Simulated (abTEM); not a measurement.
# High-resolution microscope picture of LiHg along [110]

LiHg (space group Pm3̄m, No. 221), a = 3.363 Å. Simulated picture (abTEM, multislice) for a parallel beam of 100 keV electrons through 14 Å of crystal, with a spherical aberration of −8.0 µm and a 35 mrad aperture. Underfocus counts as positive. On the right, the intensity at the marked columns in five pictures at separate settings of the focus.

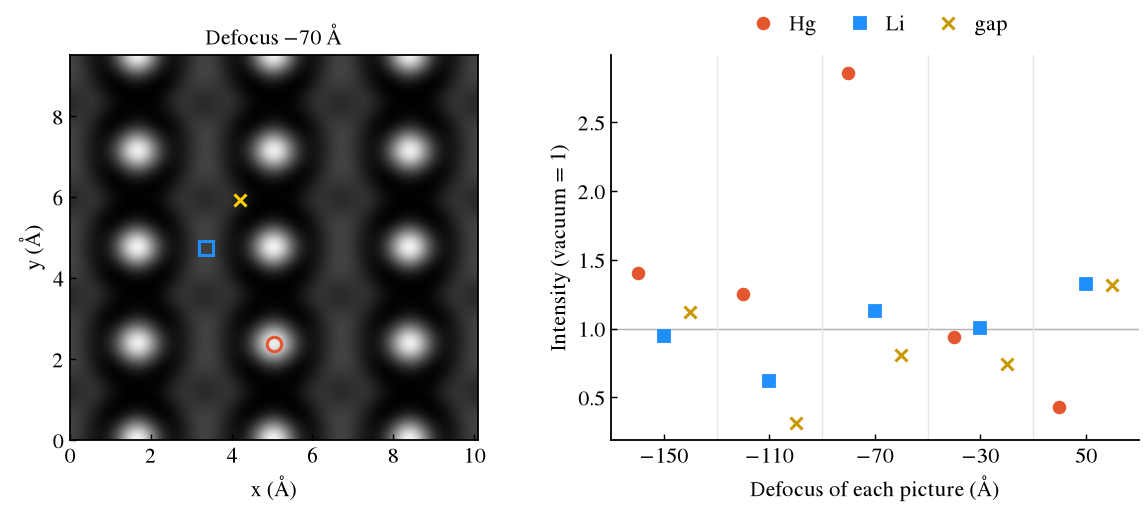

The Hg column is dark at a defocus of 50 Å (0.43 of the vacuum level) and bright at −70 Å (2.86). Whether atoms look dark or bright is a matter of focus, which is why such pictures are read beside a simulation. In the picture shown, the darkest of these places is the gap between the columns (0.81) and the brightest the Hg column (2.86). The structure is taken as given: this run doesn't tell whether it is the form that the compound takes at room conditions.

Cost of the run (abTEM, HRTEM image, LiHg): 7.8 s of wall time on 1 thread of Intel Xeon at 2.80GHz (Skylake/Cascade Lake), shared host.
